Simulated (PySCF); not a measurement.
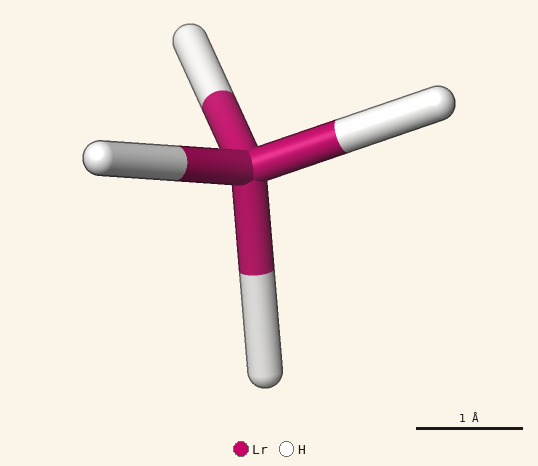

Stick drawing of a structure.

Charge −1, singlet. The computed structure is the end point of a PBE0/RSC97/def2-TZVP with core potentials optimisation.

What does the picture show?

The species is LrH4(-). The point group is Td. Coordination: 1 Lr tetrahedral.

The search tried a few shapes and spins; others may lie lower.

Timing: the calculation behind this (5 atoms in its input) took 21 s of wall time on 4 threads (processor not recorded).
